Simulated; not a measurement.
# Optical-spectrum calculation, with input and output: Ga₂AsN

The run: optical-spectrum calculation of Ga₂AsN (4 atoms in the cell). Method and program: DFT PBE, scalar-relativistic, plane waves, PAW, no spin polarisation.

It belongs to a series of runs on one base structure; here: independent-particle dielectric function.

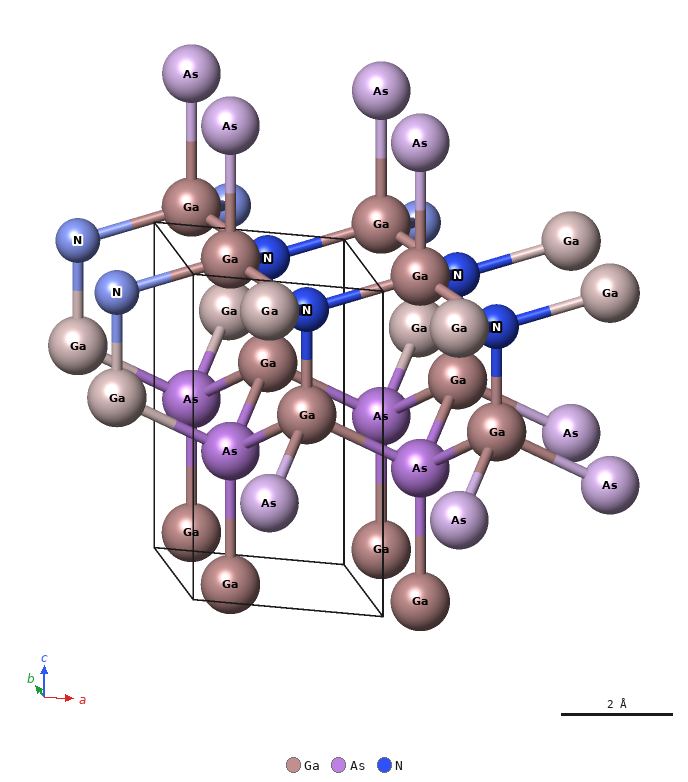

The input geometry (ball-and-stick view of the cell of the calculation, repeated 2 × 2 × 1, seen slightly off an axis; neighbours outside the cell are drawn fainter). Near neighbours in the crystal (not all of them lie inside the picture): Ga has 1 As at 2.50 Å and 3 N at 2.16 Å; Ga has 3 As at 2.37 Å and 1 N at 1.97 Å; As has 4 Ga at 2.37 to 2.50 Å; N has 4 Ga at 1.97 to 2.16 Å.

Key numbers

| quantity | value |
| --- | --- |
| outcome | converged |
| space group (tolerance 0.01 Å) | P3m1 (156) |
| electrons treated | 46 |
| free energy | −12806.3761 eV |
| Fermi energy | 9.330 eV |
| gap on the k-point mesh | none (metallic) |
| hardware | 2 threads of AMD EPYC (Zen 5), 24 GiB of memory available, shared host |
| wall time | 1.9 min (CPU time 3.9 min) |
| peak memory | 4.5 GiB |

Results for this metal are sensitive to the k-point mesh. The program warns: the optical spectrum is taken on partly filled bands.

Input file
```yaml
crystal:
  lattice:
    - [3.6247412048, 0.0, 0.0]
    - [-1.8123706024, 3.1391179655, 0.0]
    - [0.0, 0.0, 6.1006756939]
  atoms:
    - { symbol: Ga, position: [0.3333333333, 0.6666666667, 0.9575689041] }
    - { symbol: Ga, position: [0.6666666667, 0.3333333333, 0.5501152213] }
    - { symbol: As, position: [0.3333333333, 0.6666666667, 0.3673393977] }
    - { symbol: "N", position: [0.6666666667, 0.3333333333, 0.8729764768] }
basis:
  ecutwfc: 420
kpoints:
  mp_grid: { grid: [12, 12, 8] }
hamiltonian:
  xc: pbe
scf:
  occupations: { method: fermi_dirac, width: 0.15 }
  n_extra_bands: 16
output:
  eigenvalues: true
  optics: { e_range: [0, 14], sigma: 0.1, nscf_kmesh: { grid: [24, 24, 12] } }
checkpoint:
  read: start.run
  write: ck
  compress: false
  write_wavefunctions: false
  write_every: 100000
```

Command:
```bash
dft run input.yaml --threads 2 --pin off --max-ram 7168MiB --backend cpu --events-out ev --progress --plain --runs-dir out
```

Output
```
Warning: checkpoint.read: basis.xc_grid differs: saved 2, current 1 (points along each axis for each point of the dense box; where the key is left out runs that use forces, runs that use the stress, dielectric runs by a finite field, finite-displacement phonons, runs of phonons.displacement_patterns under a GGA or a meta-GGA, phonons by method: dfpt, dielectric runs by the response, runs on support functions, runs on PAW files under a meta-GGA or a hybrid on one, runs at kind: all_electron or under a hybrid on a GGA, runs under a text's formulas of a gradient, and runs on PAW files that evaluate rPW86 or Becke's exchange or LYP's correlation can take a finer level, which can go by the root key accuracy; a number is taken as typed: the saved number, typed, holds this deck to the state's level, where the deck is accepted there); the SCF iterates at this deck's level from the saved density; a trajectory continued from that state goes on on another energy surface; basis.xc_grid: 2, typed and accepted, keeps it on the saved one
scf.n_extra_bands = 16 over 23 filled bands (N_el = 46.0): the run solves 39 bands
Engine: dft, x86_64-unknown-linux-gnu
Pseudopotentials: kind: paw
Pseudopotential: Ga, paw, valence charge 13, recommended cutoff 420 eV (normal), Ga.paw
Pseudopotential: As, paw, valence charge 15, recommended cutoff 420 eV (normal), As.paw
Pseudopotential: N, paw, valence charge 5, recommended cutoff 420 eV (normal), N.paw
Functional definition: PBE
  parameter kappa = 0.804
  parameter beta = 0.06672455060314922
  exchange = pbe_x(kappa = kappa, mu = beta*pi^2/3)
  correlation = pbe_c(beta = beta)
Crystal: 4 atoms, lattice volume = 69.416 Å³
Basis set: ecut = 420 eV, 1329 PW (Γ)
Bands: 39, of which v1, the nominal top of the filled ones, is band 23 counted from 1 (22 counted from 0)
Symmetry: 6 space group operations
Space group: P3m1 (ITA 156), of the structure as read, at distance tolerance 4.1e-5 Å
k-points: 131 of 1152 (time reversal used)
Non-local potential: Ga, projectors of the file, l = 0: 2, l = 1: 2, l = 2: 3, l = 3: 1
Non-local potential: As, projectors of the file, l = 0: 2, l = 1: 2, l = 2: 3, l = 3: 1
Non-local potential: N, projectors of the file, l = 0: 2, l = 1: 2, l = 2: 1
PAW form: soft (Blöchl's): semilocal exchange-correlation on the pseudo side does not see the compensation charge
PAW one-centre angular grid: Ga, 590 points (default); XC on 64 Gauss nodes
PAW one-centre angular grid: As, 590 points (default); XC on 64 Gauss nodes
PAW one-centre angular grid: N, 110 points (default); XC on 64 Gauss nodes
Initial density: read from a saved state, or passed on in memory by an earlier SCF of this step, an earlier step, the calling program or the single point that the run made first
Initial wavefunctions: pseudopotential atomic-orbital guess
Functional: x = pbe(κ = 0.804, μ = 0.2195149727645171), c = pbe(β = 0.06672455060314922)
iter 1 solved again at ethr=4.38e-8 eV; its pass at ethr=3.10e-3 eV (dr2=2.01e-5 eV) is discarded
SCF iter   1: F=—  HF=-12806.376123 eV  |F-HF|=—  |Δ(HF+E_count)|=         —  Δρ=2.08e-7  dr2=1.44e-11  ethr=4.38e-8  ⟨swp⟩=3.2  Hψ=34071  notcnv=0
eigensolver tolerance schedule: the retry pair's looser diagonalisation over-reported the residual by 1402937.25 of it (diagonalisation noise at an unbounded share of the residual, at the tolerance the schedule requests for it); recorded, not acted on — ethr = c·dr2/N_el stays at c = 1.0e-1
preconditioner: auto → LDOS  [metal: Δε(μ)=0.082 eV  Ē_g=20.485 eV  σ=0.150 eV  W_gap=0.13  n_scr=22 (ndim 8)  ℏωp=26.7 eV  f_vac=0.040  D(μ)=0.54/eV (n_scr^D=2)  β→1.0]
SCF iter   2: F=—  HF=-12806.376123 eV  |F-HF|=—  |Δ(HF+E_count)|=   3.40e-7  Δρ=2.01e-7  dr2=2.27e-11  ethr=1.00e-12  ⟨swp⟩=3.0  Hψ=10786  notcnv=0
SCF iter   3: F=—  HF=-12806.376123 eV  |F-HF|=—  |Δ(HF+E_count)|=  5.46e-11  Δρ=1.06e-7  dr2=4.90e-12  ethr=1.00e-12  ⟨swp⟩=4.8  Hψ=19596  notcnv=0
SCF iter   4: F=-12806.376123 eV  HF=-12806.376123 eV  |F-HF|=7.28e-12  |Δ(HF+E_count)|=  3.64e-12  Δρ=5.95e-8  dr2=1.42e-12  ethr=1.00e-12  ⟨swp⟩=2.1  Hψ=8609  notcnv=0
SCF 1 converged in 4 iterations: F = -12806.376123 eV  dr2 = 1.42e-12
  greatest PAW one-centre occupation: 0.999 electrons in one spin orbital (limit 2), on the As atom at site 2 (counted from 0), in its partial waves of l = 2
NSCF: frozen V_eff on 667 k-points
Optics k sum: 0 of 667 k-points
Optics k sum: 34 of 667 k-points
Optics k sum: 67 of 667 k-points
Optics k sum: 101 of 667 k-points
Optics k sum: 134 of 667 k-points
Optics k sum: 167 of 667 k-points
Optics k sum: 201 of 667 k-points
Optics k sum: 234 of 667 k-points
Optics k sum: 267 of 667 k-points
Optics k sum: 301 of 667 k-points
Optics k sum: 334 of 667 k-points
Optics k sum: 367 of 667 k-points
Optics k sum: 401 of 667 k-points
Optics k sum: 434 of 667 k-points
Optics k sum: 467 of 667 k-points
Optics k sum: 501 of 667 k-points
Optics k sum: 534 of 667 k-points
Optics k sum: 567 of 667 k-points
Optics k sum: 601 of 667 k-points
Optics k sum: 634 of 667 k-points
Optics k sum: 667 of 667 k-points
Optics k sum: 0 of 667 k-points
Optics k sum: 34 of 667 k-points
Optics k sum: 67 of 667 k-points
Optics k sum: 101 of 667 k-points
Optics k sum: 134 of 667 k-points
Optics k sum: 167 of 667 k-points
Optics k sum: 201 of 667 k-points
Optics k sum: 234 of 667 k-points
Optics k sum: 267 of 667 k-points
Optics k sum: 301 of 667 k-points
Optics k sum: 334 of 667 k-points
Optics k sum: 367 of 667 k-points
Optics k sum: 401 of 667 k-points
Optics k sum: 434 of 667 k-points
Optics k sum: 467 of 667 k-points
Optics k sum: 501 of 667 k-points
Optics k sum: 534 of 667 k-points
Optics k sum: 567 of 667 k-points
Optics k sum: 601 of 667 k-points
Optics k sum: 634 of 667 k-points
Optics k sum: 667 of 667 k-points
SCF converged after 4 iterations
Free energy (F): -12806.376123 eV
Harris-Foulkes:  -12806.376123 eV  (|F-HF|=7.28e-12)
Internal energy: -12806.334637 eV  (E = F + TS)
E sigma→0 (E₀):  -12806.355380 eV
Entropy (-TS):   -0.041486 eV (-10.371 meV/atom)
Fermi energy:    9.330302 eV
--- Per-component energies (eV) ---
  E_band       = -332.142385
  E_kinetic    = 461.340587
  E_local      = -5932.597293  (includes V_loc(G=0)·N_el)
  E_nonlocal   = 227.777477
  E_hartree    = 2898.197360
  E_xc         = -275.923809
  E_vxc        = -269.730611  (∫ρ·V_xc dr)
  E_paw        = -5943.328777  (= ΣΔE_a)
  E_vpaw       = -615.327080  (= ΣTr[D̂ρ^β])
  E_aug_tail   = -0.000178  (compensation charges beyond the density's cutoff)
  E_ewald      = -4241.800003
  E_smearing   = -0.041486  (= −TS)
  E_closure    = 0.000000  (closes the sum)
  Σ components = -12806.376123   (vs F -12806.376123, Δ=0.00e0)
--- Band table (eV; the first three rows and the last of 131) ---
  k-point 0: bands = ["-26.0120", "-26.0055", "-26.0055", "-25.9805", "-25.9805", "-6.9123", "-6.2353", "-6.2353", "-6.1746", "-6.1746", "-6.1501", "-5.7329", "-5.7329", "-5.6083", "-5.6083", "-5.3821", "-3.1247", "1.6835", "6.4813", "6.4813", "7.3959", "7.7249", "9.7344", "9.7344", "12.3117", "14.2526", "14.2526", "14.7014", "16.1038", "16.1038", "16.7009", "18.3876", "18.9633", "18.9633", "19.8018", "21.3157", "21.3157", "21.4971", "24.8189"]
  k-point 1: bands = ["-26.0120", "-26.0055", "-26.0055", "-25.9805", "-25.9805", "-6.9106", "-6.2353", "-6.2353", "-6.1747", "-6.1747", "-6.1434", "-5.7328", "-5.7328", "-5.6084", "-5.6084", "-5.3648", "-3.2087", "1.8709", "6.4883", "6.4883", "6.7396", "8.2720", "9.7174", "9.7174", "12.3894", "14.2692", "14.2873", "14.2873", "15.9772", "15.9772", "16.9882", "18.4018", "19.1452", "19.1452", "19.9265", "21.5018", "21.5018", "21.6300", "24.7100"]
  k-point 2: bands = ["-26.0119", "-26.0055", "-26.0055", "-25.9805", "-25.9805", "-6.9067", "-6.2352", "-6.2352", "-6.1750", "-6.1750", "-6.1276", "-5.7326", "-5.7326", "-5.6086", "-5.6086", "-5.3173", "-3.4060", "2.3813", "5.8660", "6.5055", "6.5055", "8.8241", "9.6764", "9.6764", "12.5762", "13.5558", "14.3922", "14.3922", "15.6770", "15.6770", "17.1225", "18.5823", "19.6209", "19.6209", "20.3167", "21.9300", "21.9986", "21.9986", "24.4476"]
  k-point 130: bands = ["-26.0091", "-26.0066", "-26.0061", "-25.9781", "-25.9778", "-6.8729", "-6.2700", "-6.2248", "-6.1905", "-6.1424", "-5.8563", "-5.8145", "-5.6923", "-5.6392", "-5.6366", "-4.2936", "-1.1615", "1.8995", "2.3625", "4.1155", "5.1328", "6.1417", "7.2845", "11.4204", "11.6019", "12.6386", "13.3607", "15.0923", "17.2533", "17.8735", "18.0704", "19.2043", "19.2526", "19.9322", "23.5693", "23.6235", "25.2190", "26.7530", "27.6827"]
```

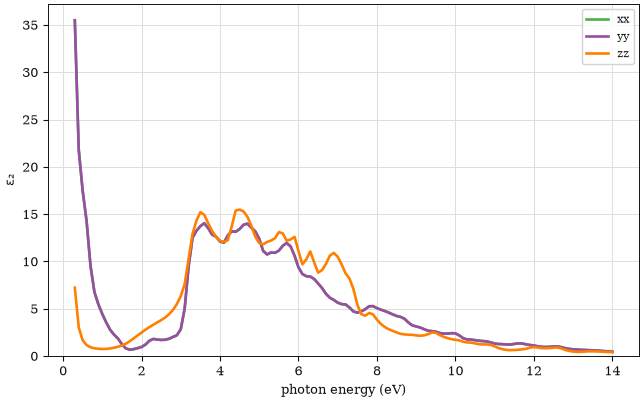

Imaginary part of the dielectric function from interband transitions of independent particles. Its largest value, about 26 on average over the axes, is at 0.3 eV.
